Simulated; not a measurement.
# Counting the atoms in a cell of BaPbO₃

BaPbO₃ in the cubic space group Pm3̄m; a = 4.281 Å. This is the relaxed structure, by PBEsol.

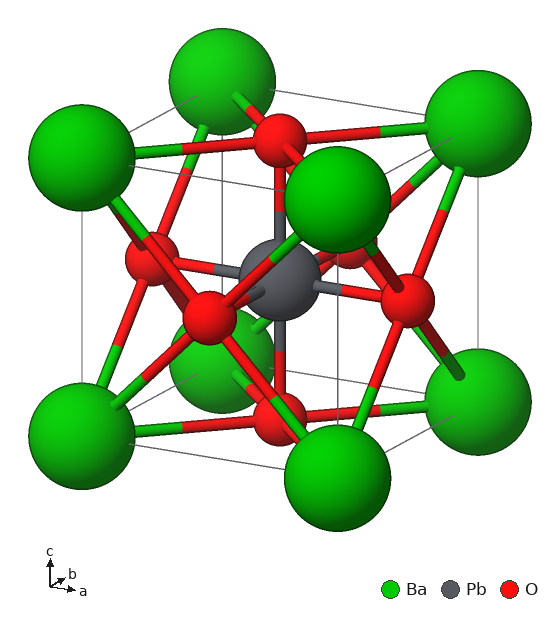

The picture shows more atoms than one cell owns: a corner is shared by eight cells, an edge by four and a face by two. That gives:

```
element        place  drawn  share of each  atoms
     Ba  at a corner      8            1/8      1
     Pb       inside      1              1      1
      O    on a face      6            1/2      3
```

So the cell holds 1 Ba, 1 Pb and 3 O, which is one formula unit of BaPbO₃.

Its volume is 78.46 Å³ and the atoms in it weigh 392.52 u, so the density is 392.52 × 1.6605 / 78.46 = 8.31 g/cm³.

This arrangement was built for the calculation; it isn't taken from a measured crystal.

Measured cost: 6.1 s on 4 threads of Arm Neoverse V1, shared host (cell relaxation, PBEsol, BaPbO3, 5 atoms, k-mesh 8×8×8, cutoff 420 eV).
